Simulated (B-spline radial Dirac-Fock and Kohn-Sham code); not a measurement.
The curium atom. The calculation used Dirac partial waves in the static Dirac–Fock field with Furness–McCarthy exchange, no polarisation or absorption (a radial B-spline solver).

Before looking at the plot, say what to expect. Its caption: Differential cross section for elastic electron scattering and the Sherman function against angle at 3.00 keV and 200 keV, computed at the marked angles.

At 3.00 keV the cross section is 481 bohr²/sr at 0°, 0.038 at 90° and 0.42 at 180°, with minima near 80° and 130°; among the marked angles the Sherman function is largest in size at 130° (0.69), though it can peak far more sharply between them at a deep minimum; the integral is 8.26 bohr². At 200 keV the cross section is 1920 bohr²/sr at 0°, 1.2 × 10⁻⁴ at 90° and 3.3 × 10⁻⁵ at 180°, without a marked minimum on this grid; among the marked angles the Sherman function is largest in size at 130° (−0.59); the integral is 0.775 bohr².

The computed plot:

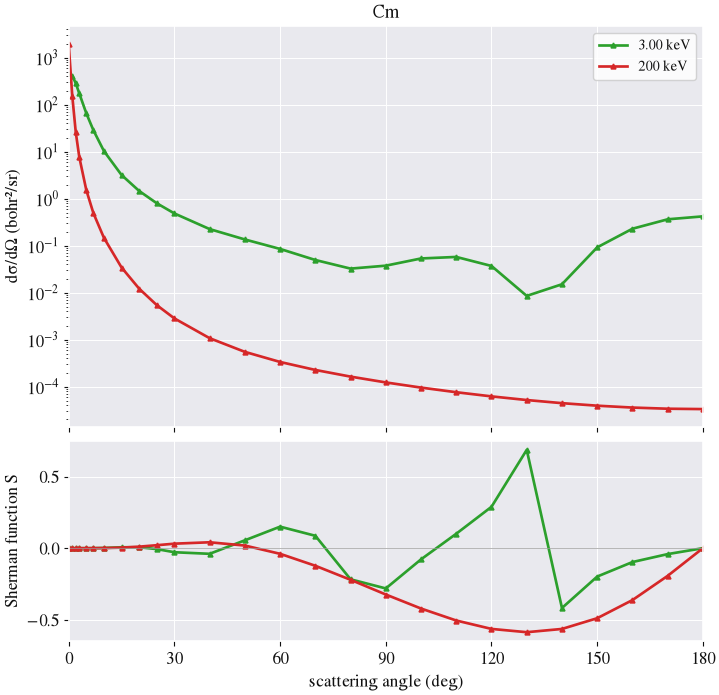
